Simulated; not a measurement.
## Geometry relaxation of La₄Bi₄S₈O₃F (part 1 of 2)

- system: La₄Bi₄S₈O₃F (P-4m2, 20 atoms in the cell)
- method: DFT PBEsol, scalar-relativistic, plane waves, PAW, no spin polarisation

The structure was built on a prototype by a generator; it need not be a known phase. Figures and captions count atoms from 1; the log counts them from 0 in places.

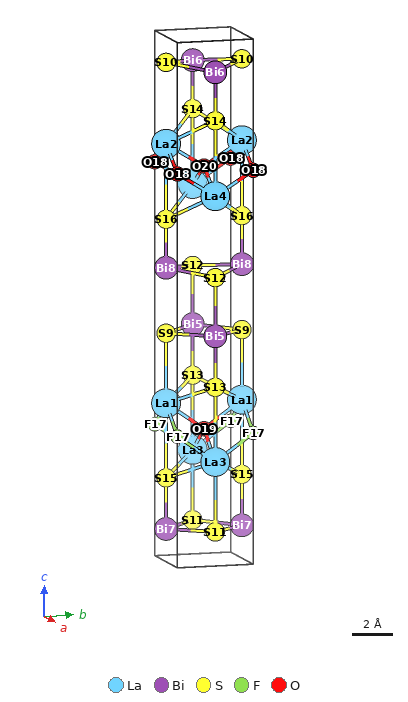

**Figure 1.** The input geometry (ball-and-stick view of the cell of the calculation, seen slightly off an axis; atoms are numbered from 1 in the order of the input).

Input
```yaml
crystal:
  lattice:
    - [4.0211972446, 0.0, 0.0]
    - [0.0, 4.0211972446, 0.0]
    - [0.0, 0.0, 27.0426141198]
  atoms:
    - { symbol: La, position: [0.5, 0.0, 0.3018250185] }
    - { symbol: La, position: [0.5, 0.0, 0.7958031064] }
    - { symbol: La, position: [0.0, 0.5, 0.1981749815] }
    - { symbol: La, position: [0.0, 0.5, 0.7041968936] }
    - { symbol: Bi, position: [0.0, 0.5, 0.4375085699] }
    - { symbol: Bi, position: [0.0, 0.5, 0.9401606658] }
    - { symbol: Bi, position: [0.5, 0.0, 0.0624914301] }
    - { symbol: Bi, position: [0.5, 0.0, 0.5598393342] }
    - { symbol: S, position: [0.5, 0.0, 0.4350790107] }
    - { symbol: S, position: [0.5, 0.0, 0.9508401794] }
    - { symbol: S, position: [0.0, 0.5, 0.0649209893] }
    - { symbol: S, position: [0.0, 0.5, 0.5491598206] }
    - { symbol: S, position: [0.0, 0.5, 0.3403306722] }
    - { symbol: S, position: [0.0, 0.5, 0.8478107111] }
    - { symbol: S, position: [0.5, 0.0, 0.1596693278] }
    - { symbol: S, position: [0.5, 0.0, 0.6521892889] }
    - { symbol: F, position: [0.0, 0.0, 0.25] }
    - { symbol: O, position: [0.0, 0.0, 0.75] }
    - { symbol: O, position: [0.5, 0.5, 0.25] }
    - { symbol: O, position: [0.5, 0.5, 0.75] }
basis:
  ecutwfc: 420
kpoints:
  mp_grid: { grid: [10, 10, 2] }
hamiltonian:
  xc: pbesol
scf:
  occupations: { method: gaussian, width: 0.1 }
output:
  forces: true
  stress: true
  eigenvalues: true
relax:
  adjacent_minimum: "off"
  f_tol: 0.005
  max_steps: 80
  cell: { stress_tol: 0.05 }
```

Launched with:
```bash
dft run input.yaml --threads 4 --pin off --max-ram 10240MiB --backend cpu --events-out ev --progress --plain --runs-dir out
```

What the program printed
```
Engine: dft, x86_64-unknown-linux-gnu
Pseudopotentials: kind: paw
Pseudopotential: La, paw, valence charge 11, recommended cutoff 420 eV (normal), La.paw
Pseudopotential: Bi, paw, valence charge 15, recommended cutoff 420 eV (normal), Bi.paw
Pseudopotential: S, paw, valence charge 6, recommended cutoff 420 eV (normal), S.paw
Pseudopotential: F, paw, valence charge 7, recommended cutoff 420 eV (normal), F.paw
Pseudopotential: O, paw, valence charge 6, recommended cutoff 420 eV (normal), O.paw
Functional definition: PBEsol
  exchange = pbesol_x
  correlation = pbesol_c
Crystal: 20 atoms, lattice volume = 437.280 Å³
Basis set: ecut = 420 eV, 8587 PW (Γ), exchange–correlation on 54×54×384 points (8 copies of the dense FFT grid, shifted against one another)
Bands: 109, of which v1, the nominal top of the filled ones, is band 89 counted from 1 (88 counted from 0)
Symmetry: 8 space group operations
Space group: P-4m2 (ITA 115), of the structure as read, at distance tolerance 7.6e-5 Å
k-points: 42 of 200
Non-local potential: La, projectors of the file, l = 0: 3, l = 1: 2, l = 2: 2, l = 3: 3
Non-local potential: Bi, projectors of the file, l = 0: 2, l = 1: 2, l = 2: 2, l = 3: 2
Non-local potential: S, projectors of the file, l = 0: 2, l = 1: 2, l = 2: 2
Non-local potential: F, projectors of the file, l = 0: 2, l = 1: 2, l = 2: 1
Non-local potential: O, projectors of the file, l = 0: 2, l = 1: 2, l = 2: 1
PAW form: soft (Blöchl's): semilocal exchange-correlation on the pseudo side does not see the compensation charge
PAW frozen core: La, regenerated for the run's functional, and the local potential with it (the file was generated under x = pbe(κ = 0.804, μ = 0.2195149727645171), c = pbe(β = 0.06672455060314922))
PAW frozen core: Bi, regenerated for the run's functional, and the local potential with it (the file was generated under x = pbe(κ = 0.804, μ = 0.2195149727645171), c = pbe(β = 0.06672455060314922))
PAW frozen core: S, regenerated for the run's functional, and the local potential with it (the file was generated under x = pbe(κ = 0.804, μ = 0.2195149727645171), c = pbe(β = 0.06672455060314922))
PAW frozen core: F, regenerated for the run's functional, and the local potential with it (the file was generated under x = pbe(κ = 0.804, μ = 0.2195149727645171), c = pbe(β = 0.06672455060314922))
PAW frozen core: O, regenerated for the run's functional, and the local potential with it (the file was generated under x = pbe(κ = 0.804, μ = 0.2195149727645171), c = pbe(β = 0.06672455060314922))
PAW one-centre angular grid: La, 590 points (default); XC on 64 Gauss nodes
PAW one-centre angular grid: Bi, 590 points (default); XC on 64 Gauss nodes
PAW one-centre angular grid: S, 110 points (default); XC on 64 Gauss nodes
PAW one-centre angular grid: F, 110 points (default); XC on 64 Gauss nodes
PAW one-centre angular grid: O, 110 points (default); XC on 64 Gauss nodes
Initial density: superposition of atomic densities (neutral atoms: chi_scale 0, normalization atom), corrected by the library's trained network
Initial wavefunctions: pseudopotential atomic-orbital guess
Functional: x = pbesol(κ = 0.804, μ = 0.12345679012345678), c = pbesol(β = 0.046)
SCF iter   1: F=—  HF=-83201.684384 eV  |F-HF|=—  |Δ(HF+E_count)|=         —  Δρ=9.71e-3  dr2=7.07e-1  ethr=1.77e-3  ⟨swp⟩=8.8  Hψ=21181  notcnv=0
preconditioner: auto → Kerker (q_TF=auto, 2.347 Å⁻¹)  [metal: Δε(μ)=0.010 eV  Ē_g=10.121 eV  σ=0.100 eV  W_gap=0.06  n_scr=108 (ndim 8)  ℏωp=20.0 eV  f_vac=0.001  D(μ)=4.65/eV (n_scr^D=10)]
SCF iter   2: F=—  HF=-83201.589341 eV  |F-HF|=—  |Δ(HF+E_count)|=   9.50e-2  Δρ=3.19e-3  dr2=1.36e-1  ethr=3.99e-4  ⟨swp⟩=2.1  Hψ=8913  notcnv=0  defer=135
SCF iter   3: F=—  HF=-83201.578692 eV  |F-HF|=—  |Δ(HF+E_count)|=   1.06e-2  Δρ=1.48e-3  dr2=6.68e-2  ethr=7.69e-5  ⟨swp⟩=2.0  Hψ=5088  notcnv=0  defer=135
SCF iter   4: F=—  HF=-83201.573493 eV  |F-HF|=—  |Δ(HF+E_count)|=   5.20e-3  Δρ=6.11e-4  dr2=2.96e-2  ethr=3.77e-5  ⟨swp⟩=1.4  Hψ=4029  notcnv=0  defer=135
SCF iter   5: F=—  HF=-83201.571318 eV  |F-HF|=—  |Δ(HF+E_count)|=   2.18e-3  Δρ=8.32e-4  dr2=1.36e-2  ethr=1.67e-5  ⟨swp⟩=2.1  Hψ=7122  notcnv=0  defer=135
SCF iter   6: F=—  HF=-83201.569736 eV  |F-HF|=—  |Δ(HF+E_count)|=   1.58e-3  Δρ=3.36e-4  dr2=4.39e-3  ethr=7.68e-6  ⟨swp⟩=2.0  Hψ=8380  notcnv=0  defer=368
SCF iter   7: F=—  HF=-83201.569422 eV  |F-HF|=—  |Δ(HF+E_count)|=   3.14e-4  Δρ=1.99e-4  dr2=1.08e-3  ethr=2.48e-6  ⟨swp⟩=2.0  Hψ=5265  notcnv=0  defer=395
SCF iter   8: F=—  HF=-83201.569398 eV  |F-HF|=—  |Δ(HF+E_count)|=   2.45e-5  Δρ=1.95e-4  dr2=6.33e-4  ethr=6.11e-7  ⟨swp⟩=2.0  Hψ=7191  notcnv=0  defer=442
SCF iter   9: F=—  HF=-83201.569361 eV  |F-HF|=—  |Δ(HF+E_count)|=   3.65e-5  Δρ=6.03e-5  dr2=3.82e-4  ethr=3.57e-7  ⟨swp⟩=2.0  Hψ=6343  notcnv=0  defer=442
SCF iter  10: F=—  HF=-83201.569347 eV  |F-HF|=—  |Δ(HF+E_count)|=   1.42e-5  Δρ=3.03e-5  dr2=1.68e-4  ethr=2.16e-7  ⟨swp⟩=1.0  Hψ=4018  notcnv=0  defer=442
SCF iter  11: F=—  HF=-83201.569343 eV  |F-HF|=—  |Δ(HF+E_count)|=   3.44e-6  Δρ=5.83e-5  dr2=6.43e-5  ethr=9.51e-8  ⟨swp⟩=1.6  Hψ=4189  notcnv=0  defer=442
SCF iter  12: F=—  HF=-83201.569906 eV  |F-HF|=—  |Δ(HF+E_count)|=   5.62e-4  Δρ=2.44e-5  dr2=1.73e-5  ethr=3.63e-8  ⟨swp⟩=2.0  Hψ=5812  notcnv=0  defer=437
SCF iter  13: F=—  HF=-83201.569904 eV  |F-HF|=—  |Δ(HF+E_count)|=   1.89e-6  Δρ=9.90e-6  dr2=2.82e-6  ethr=9.77e-9  ⟨swp⟩=2.0  Hψ=5822  notcnv=0  defer=436
SCF iter  14: F=—  HF=-83201.569904 eV  |F-HF|=—  |Δ(HF+E_count)|=   2.66e-7  Δρ=4.31e-6  dr2=4.06e-7  ethr=1.59e-9  ⟨swp⟩=2.0  Hψ=6779  notcnv=0  defer=436
SCF iter  15: F=—  HF=-83201.569904 eV  |F-HF|=—  |Δ(HF+E_count)|=   2.19e-8  Δρ=6.09e-6  dr2=1.71e-7  ethr=2.30e-10  ⟨swp⟩=2.0  Hψ=6777  notcnv=0  defer=436
SCF iter  16: F=-83201.569904 eV  HF=-83201.569904 eV  |F-HF|=1.85e-8  |Δ(HF+E_count)|=   2.86e-8  Δρ=2.10e-6  dr2=2.78e-8  ethr=5.65e-11  ⟨swp⟩=14.7  Hψ=22754  notcnv=0
SCF 1 converged in 16 iterations: F = -83201.569904 eV  dr2 = 2.78e-8
  greatest PAW one-centre occupation: 0.990 electrons in one spin orbital (limit 2), on the Bi atom at site 4 (counted from 0), in its partial waves of l = 2
relax step   1: F+E_penalty+E_count = -83201.56990366 eV  Δ(F+E_penalty+E_count) = +0.000e0 eV  max|allowed force component| = 3.425e-2 eV/Å  Δτ_max = 0.0000 Å  P = -0.052 GPa  Ω = 437.280 Å³  (16 SCF iters, dr2 threshold 1.00e-7 eV, accepted)
Crystal: 20 atoms, lattice volume = 435.713 Å³
Basis set: ecut = 420 eV, 8531 PW (Γ), exchange–correlation on 54×54×384 points (8 copies of the dense FFT grid, shifted against one another)
Initial density: handed on by an earlier stage of this run
Initial wavefunctions: those handed on with the density
iter 1 solved again at ethr=9.46e-6 eV; its pass at ethr=3.10e-3 eV (dr2=1.68e-2 eV) is discarded
SCF iter   1: F=—  HF=-83201.570610 eV  |F-HF|=—  |Δ(HF+E_count)|=         —  Δρ=7.18e-4  dr2=1.71e-2  ethr=9.46e-6  ⟨swp⟩=2.4  Hψ=22833  notcnv=0
preconditioner: auto → Kerker (q_TF=auto, 2.348 Å⁻¹)  [metal: Δε(μ)=0.003 eV  Ē_g=10.173 eV  σ=0.100 eV  W_gap=0.02  n_scr=108 (ndim 8)  ℏωp=20.0 eV  f_vac=0.000  D(μ)=5.01/eV (n_scr^D=12)]
SCF iter   2: F=—  HF=-83201.569929 eV  |F-HF|=—  |Δ(HF+E_count)|=   6.81e-4  Δρ=3.93e-4  dr2=8.10e-3  ethr=9.46e-6  ⟨swp⟩=1.0  Hψ=4578  notcnv=0
SCF iter   3: F=—  HF=-83201.569561 eV  |F-HF|=—  |Δ(HF+E_count)|=   3.68e-4  Δρ=3.71e-4  dr2=3.06e-3  ethr=4.57e-6  ⟨swp⟩=1.5  Hψ=4878  notcnv=0
SCF iter   4: F=—  HF=-83201.569380 eV  |F-HF|=—  |Δ(HF+E_count)|=   1.81e-4  Δρ=1.29e-4  dr2=1.64e-3  ethr=1.73e-6  ⟨swp⟩=2.0  Hψ=7511  notcnv=0
SCF iter   5: F=—  HF=-83201.569262 eV  |F-HF|=—  |Δ(HF+E_count)|=   1.18e-4  Δρ=1.16e-4  dr2=7.04e-4  ethr=9.27e-7  ⟨swp⟩=1.5  Hψ=4643  notcnv=0
SCF iter   6: F=—  HF=-83201.569214 eV  |F-HF|=—  |Δ(HF+E_count)|=   4.84e-5  Δρ=1.44e-4  dr2=4.03e-4  ethr=3.98e-7  ⟨swp⟩=2.1  Hψ=7593  notcnv=0
SCF iter   7: F=—  HF=-83201.569175 eV  |F-HF|=—  |Δ(HF+E_count)|=   3.88e-5  Δρ=5.55e-5  dr2=2.12e-4  ethr=2.28e-7  ⟨swp⟩=2.1  Hψ=7625  notcnv=0
SCF iter   8: F=—  HF=-83201.569170 eV  |F-HF|=—  |Δ(HF+E_count)|=   5.02e-6  Δρ=2.29e-5  dr2=5.28e-5  ethr=1.20e-7  ⟨swp⟩=1.0  Hψ=4580  notcnv=0
SCF iter   9: F=—  HF=-83201.569729 eV  |F-HF|=—  |Δ(HF+E_count)|=   5.59e-4  Δρ=1.39e-5  dr2=1.62e-5  ethr=2.98e-8  ⟨swp⟩=1.5  Hψ=4630  notcnv=0
SCF iter  10: F=—  HF=-83201.569728 eV  |F-HF|=—  |Δ(HF+E_count)|=   1.38e-6  Δρ=1.43e-5  dr2=3.70e-6  ethr=9.15e-9  ⟨swp⟩=2.0  Hψ=7581  notcnv=0
SCF iter  11: F=—  HF=-83201.569728 eV  |F-HF|=—  |Δ(HF+E_count)|=   1.60e-7  Δρ=1.65e-5  dr2=1.82e-6  ethr=2.09e-9  ⟨swp⟩=2.0  Hψ=7315  notcnv=0
SCF iter  12: F=—  HF=-83201.569727 eV  |F-HF|=—  |Δ(HF+E_count)|=   2.65e-7  Δρ=3.41e-6  dr2=2.97e-7  ethr=1.03e-9  ⟨swp⟩=2.0  Hψ=7189  notcnv=0
SCF iter  13: F=-83201.569727 eV  HF=-83201.569727 eV  |F-HF|=6.13e-8  |Δ(HF+E_count)|=   3.56e-8  Δρ=1.71e-6  dr2=7.23e-8  ethr=4.14e-11  ⟨swp⟩=5.8  Hψ=21485  notcnv=0
SCF 2 converged in 13 iterations: F = -83201.569727 eV  dr2 = 7.23e-8
relax step   2: F+E_penalty+E_count = -83201.56972728 eV  Δ(F+E_penalty+E_count) = +1.764e-4 eV  max|allowed force component| = 7.173e-2 eV/Å  Δτ_max = 0.0185 Å  P = +0.139 GPa  Ω = 435.713 Å³  energy of the carried Pulay correction = +1.229e-3 eV  (13 SCF iters, dr2 threshold 7.34e-8 eV, rejected (line search))
Crystal: 20 atoms, lattice volume = 436.754 Å³
Basis set: ecut = 420 eV, 8563 PW (Γ), exchange–correlation on 54×54×384 points (8 copies of the dense FFT grid, shifted against one another)
iter 1 solved again at ethr=5.22e-6 eV; its pass at ethr=3.10e-3 eV (dr2=9.25e-3 eV) is discarded
SCF iter   1: F=—  HF=-83201.571275 eV  |F-HF|=—  |Δ(HF+E_count)|=         —  Δρ=5.85e-4  dr2=9.17e-3  ethr=5.22e-6  ⟨swp⟩=2.6  Hψ=22528  notcnv=0
preconditioner: auto → Kerker (q_TF=auto, 2.347 Å⁻¹)  [metal: Δε(μ)=0.013 eV  Ē_g=10.140 eV  σ=0.100 eV  W_gap=0.07  n_scr=108 (ndim 8)  ℏωp=20.0 eV  f_vac=0.000  D(μ)=5.10/eV (n_scr^D=12)]
SCF iter   2: F=—  HF=-83201.570931 eV  |F-HF|=—  |Δ(HF+E_count)|=   3.44e-4  Δρ=3.26e-4  dr2=4.45e-3  ethr=5.18e-6  ⟨swp⟩=1.0  Hψ=4578  notcnv=0
SCF iter   3: F=—  HF=-83201.570748 eV  |F-HF|=—  |Δ(HF+E_count)|=   1.83e-4  Δρ=2.79e-4  dr2=1.71e-3  ethr=2.51e-6  ⟨swp⟩=1.1  Hψ=4584  notcnv=0
SCF iter   4: F=—  HF=-83201.570649 eV  |F-HF|=—  |Δ(HF+E_count)|=   9.93e-5  Δρ=9.55e-5  dr2=9.74e-4  ethr=9.67e-7  ⟨swp⟩=2.0  Hψ=7656  notcnv=0
SCF iter   5: F=—  HF=-83201.570596 eV  |F-HF|=—  |Δ(HF+E_count)|=   5.29e-5  Δρ=8.57e-5  dr2=4.94e-4  ethr=5.50e-7  ⟨swp⟩=1.3  Hψ=4613  notcnv=0
SCF iter   6: F=—  HF=-83201.570562 eV  |F-HF|=—  |Δ(HF+E_count)|=   3.43e-5  Δρ=1.22e-4  dr2=2.69e-4  ethr=2.79e-7  ⟨swp⟩=2.1  Hψ=7514  notcnv=0
SCF iter   7: F=—  HF=-83201.570545 eV  |F-HF|=—  |Δ(HF+E_count)|=   1.73e-5  Δρ=4.36e-5  dr2=1.13e-4  ethr=1.52e-7  ⟨swp⟩=2.0  Hψ=7392  notcnv=0
SCF iter   8: F=—  HF=-83201.570540 eV  |F-HF|=—  |Δ(HF+E_count)|=   4.11e-6  Δρ=1.82e-5  dr2=2.26e-5  ethr=6.37e-8  ⟨swp⟩=1.1  Hψ=4581  notcnv=0
SCF iter   9: F=—  HF=-83201.570543 eV  |F-HF|=—  |Δ(HF+E_count)|=   2.63e-6  Δρ=9.99e-6  dr2=6.75e-6  ethr=1.28e-8  ⟨swp⟩=1.5  Hψ=4867  notcnv=0
SCF iter  10: F=—  HF=-83201.571117 eV  |F-HF|=—  |Δ(HF+E_count)|=   5.74e-4  Δρ=9.27e-6  dr2=1.55e-6  ethr=3.82e-9  ⟨swp⟩=2.0  Hψ=7689  notcnv=0
SCF iter  11: F=—  HF=-83201.571117 eV  |F-HF|=—  |Δ(HF+E_count)|=   6.06e-8  Δρ=1.12e-5  dr2=8.60e-7  ethr=8.78e-10  ⟨swp⟩=2.0  Hψ=7451  notcnv=0
SCF iter  12: F=—  HF=-83201.571117 eV  |F-HF|=—  |Δ(HF+E_count)|=   1.23e-7  Δρ=2.50e-6  dr2=1.73e-7  ethr=4.86e-10  ⟨swp⟩=2.0  Hψ=7171  notcnv=0
SCF iter  13: F=—  HF=-83201.571117 eV  |F-HF|=—  |Δ(HF+E_count)|=   1.95e-8  Δρ=1.50e-6  dr2=3.27e-8  ethr=9.75e-11  ⟨swp⟩=2.0  Hψ=6443  notcnv=0
SCF iter  14: F=—  HF=-83201.571117 eV  |F-HF|=—  |Δ(HF+E_count)|=   4.28e-9  Δρ=1.18e-6  dr2=1.07e-8  ethr=1.85e-11  ⟨swp⟩=2.0  Hψ=8114  notcnv=0
SCF iter  15: F=—  HF=-83201.571117 eV  |F-HF|=—  |Δ(HF+E_count)|=   1.50e-9  Δρ=4.15e-7  dr2=1.56e-9  ethr=6.04e-12  ⟨swp⟩=2.0  Hψ=8080  notcnv=0
SCF iter  16: F=—  HF=-83201.571117 eV  |F-HF|=—  |Δ(HF+E_count)|=  4.37e-11  Δρ=1.28e-7  dr2=2.27e-10  ethr=1.00e-12  ⟨swp⟩=2.0  Hψ=8133  notcnv=0
SCF iter  17: F=-83201.571117 eV  HF=-83201.571117 eV  |F-HF|=4.37e-11  |Δ(HF+E_count)|=  1.46e-11  Δρ=7.42e-8  dr2=8.06e-11  ethr=1.00e-12  ⟨swp⟩=5.9  Hψ=17682  notcnv=0
SCF 3 converged in 17 iterations: F = -83201.571117 eV  dr2 = 8.06e-11
  greatest PAW one-centre occupation: 0.990 electrons in one spin orbital (limit 2), on the Bi atom at site 6 (counted from 0), in its partial waves of l = 2
relax step   3: F+E_penalty+E_count = -83201.57111716 eV  Δ(F+E_penalty+E_count) = -1.213e-3 eV  max|allowed force component| = 4.450e-3 eV/Å  Δτ_max = 0.0078 Å  P = +0.014 GPa  Ω = 436.754 Å³  energy of the carried Pulay correction = +4.121e-4 eV  (17 SCF iters, accepted)
Initial wavefunctions: pseudopotential atomic-orbital guess (no wavefunctions were taken with the density)
iter 1 solved again at ethr=7.85e-8 eV; its pass at ethr=3.10e-3 eV (dr2=1.39e-4 eV) is discarded
SCF iter   1: F=—  HF=-83201.570129 eV  |F-HF|=—  |Δ(HF+E_count)|=         —  Δρ=8.02e-6  dr2=3.45e-8  ethr=7.85e-8  ⟨swp⟩=6.9  Hψ=38694  notcnv=1
eigensolver tolerance schedule: the retry pair's looser diagonalisation over-reported the residual by 4024.98 of it (diagonalisation noise at 0.11 of the residual, at the tolerance the schedule requests for it); recorded, not acted on — ethr = c·dr2/N_el stays at c = 1.0e-1
preconditioner: auto → Kerker (q_TF=auto, 2.347 Å⁻¹)  [metal: Δε(μ)=0.014 eV  Ē_g=10.152 eV  σ=0.100 eV  W_gap=0.08  n_scr=108 (ndim 8)  ℏωp=20.0 eV  f_vac=0.000  D(μ)=5.07/eV (n_scr^D=12)]
SCF iter   2: F=—  HF=-83201.570709 eV  |F-HF|=—  |Δ(HF+E_count)|=   5.80e-4  Δρ=3.82e-6  dr2=9.41e-9  ethr=1.95e-11  ⟨swp⟩=3.8  Hψ=12852  notcnv=0
SCF iter   3: F=—  HF=-83201.570709 eV  |F-HF|=—  |Δ(HF+E_count)|=   6.38e-8  Δρ=1.61e-6  dr2=1.39e-9  ethr=5.31e-12  ⟨swp⟩=2.0  Hψ=8050  notcnv=0
SCF iter   4: F=—  HF=-83201.570709 eV  |F-HF|=—  |Δ(HF+E_count)|=   1.25e-8  Δρ=2.36e-7  dr2=2.04e-10  ethr=1.00e-12  ⟨swp⟩=2.0  Hψ=8077  notcnv=0
SCF iter   5: F=-83201.570709 eV  HF=-83201.570709 eV  |F-HF|=2.91e-11  |Δ(HF+E_count)|=  2.91e-11  Δρ=6.14e-8  dr2=6.40e-11  ethr=1.00e-12  ⟨swp⟩=7.0  Hψ=18178  notcnv=0
SCF 4 converged in 5 iterations: F = -83201.570709 eV  dr2 = 6.40e-11
relax step   4: F+E_penalty+E_count = -83201.57070912 eV  Δ(F+E_penalty+E_count) = +4.080e-4 eV  max|allowed force component| = 4.456e-3 eV/Å  Δτ_max = 0.0000 Å  P = +0.012 GPa  Ω = 436.754 Å³  stress off target by 2.01e-2 GPa  SCF on the basis re-selected at this cell (its energy is not comparable with the rows above)  (5 SCF iters)
```

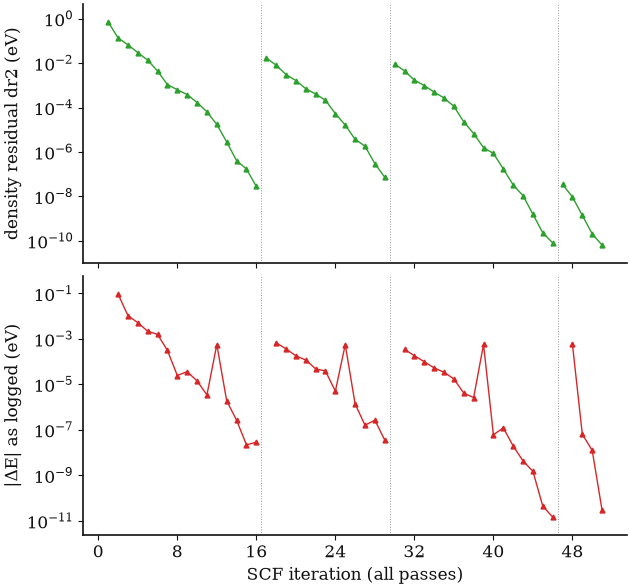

**Figure 2.** Convergence of the self-consistent field: density residual dr2 and size of the energy change against the SCF iteration. The dotted lines part the SCF passes of the relaxation: geometry steps, rejected trials and re-solves on a re-selected basis. The passes take 16, 13, 17 and 5 iterations.

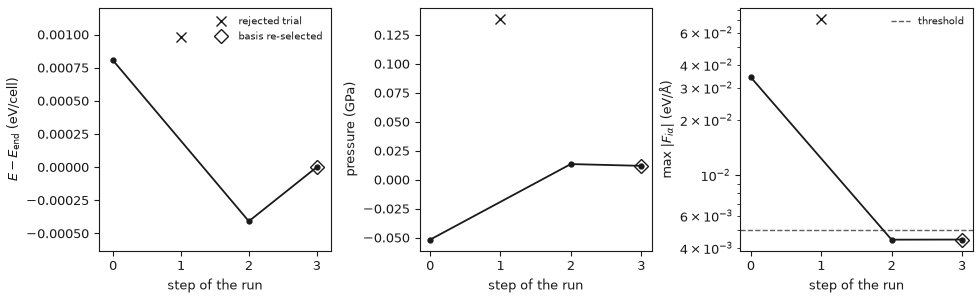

**Figure 3.** Progress of the relaxation, step by step (the first geometry is step 0 here and step 1 in the log). Over 2 geometry steps the energy falls by 1.2 meV per cell of the calculation. Largest force component: 0.034 eV/Å at the start, 0.0045 eV/Å at the end. The pressure goes from −0.05 to 0.01 GPa. The line search rejected the trial step at point 1 (counted from 0) and went back. The largest moves relative to the cell, 0.008 Å, are those of S10 and S12. Largest moves by element: S 0.008 Å, Bi 0.003 Å, La 0.002 Å. F and O stay in place. Cell: a = b 4.021 → 4.022 Å (0.0 %), c 27.043 → 26.997 Å (−0.2 %). Volume −0.1 %. Among the contacts that change: Bi5–S12 3.019 → 3.005 Å, La1–S9 3.604 → 3.590 Å, La2–S16 3.884 → 3.876 Å, La1–S15 3.844 → 3.837 Å. The space group stays P-4m2 (No. 115). A last SCF at the same geometry on a re-selected plane-wave basis shifts the energy by +0.4 meV per cell of the calculation. (Atoms are counted from 1 in the order of the input.)

```
basis re-selected at this cell: Δ(F+E_penalty+E_count) = +4.080e-4 eV, ΔP = -0.002 GPa vs the last step (what re-selecting the basis moved, of the pressure what is left beyond the Pulay correction that the steps carried, after the strain that the cell walked since its last selection, with what the two solves' SCF thresholds leave and, on support functions, any second-order correction that the steps lacked; it is no measure of the basis error at this ecutwfc). This SCF's stress stands 2.01e-2 GPa from its target on what of the cell is left free (relax.cell.stress_tol is 5.00e-2 GPa) and its largest allowed force component is 4.46e-3 eV/Å (relax.f_tol is 5.00e-3 eV/Å): within both
SCF converged after 5 iterations
Free energy (F): -83201.570709 eV
Harris-Foulkes:  -83201.570709 eV  (|F-HF|=2.91e-11)
Internal energy: -83201.545358 eV  (E = F + TS)
E sigma→0 (E₀):  -83201.558034 eV
Entropy (-TS):   -0.025351 eV (-1.268 meV/atom)
Fermi energy:    9.985299 eV
```

Timing: the PBEsol cell relaxation behind this (20 atoms in its input) took 7 min (wall time) on 4 threads of Intel Xeon at 2.7 GHz, with a peak memory of 2.2 GiB. The host was shared with other jobs. The program was a development build.
